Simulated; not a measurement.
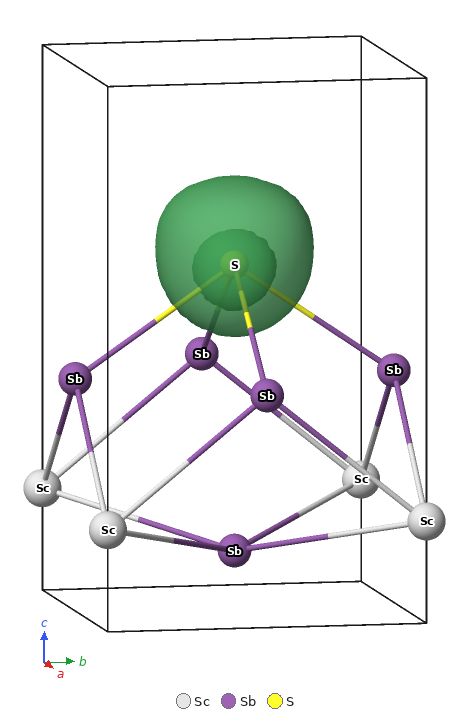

*ScSb$_{3}$S. Isosurface of the ELF at 0.75 (green), seen slightly off an axis. Core shells and regions of very low density are left out. Sticks mark near contacts.*

Space group P4mm; a structure generated by program, which may or may not match a known phase.

Method: DFT PBE, scalar-relativistic, plane waves, PAW.

In a PAW calculation such maps are meaningful between the atoms, not at the nuclei.

> Identify the bonds, lone pairs and shells in this picture.

The surface consists of one region wrapped around S (its valence shell), counted in one cell of 5 atoms. Any copies at cell faces, edges or corners count once.

Values along some short contacts:
Sb–S (2.77 Å): the ELF peaks at about 0.85 in the valence shell of S, 0.8 Å from its nucleus, and is about 0.45 at the midpoint. Sc–Sb (2.94 Å): the ELF peaks at about 0.60 in the valence shell of Sb, 1.3 Å from its nucleus, and is about 0.50 at the midpoint.

The PBE cell relaxation behind this (5 atoms in its input) took 2.9 min on one thread of Intel Xeon Platinum 8375C (Ice Lake), with a peak memory of 0.63 GiB. The host was shared, and the program was a development build.
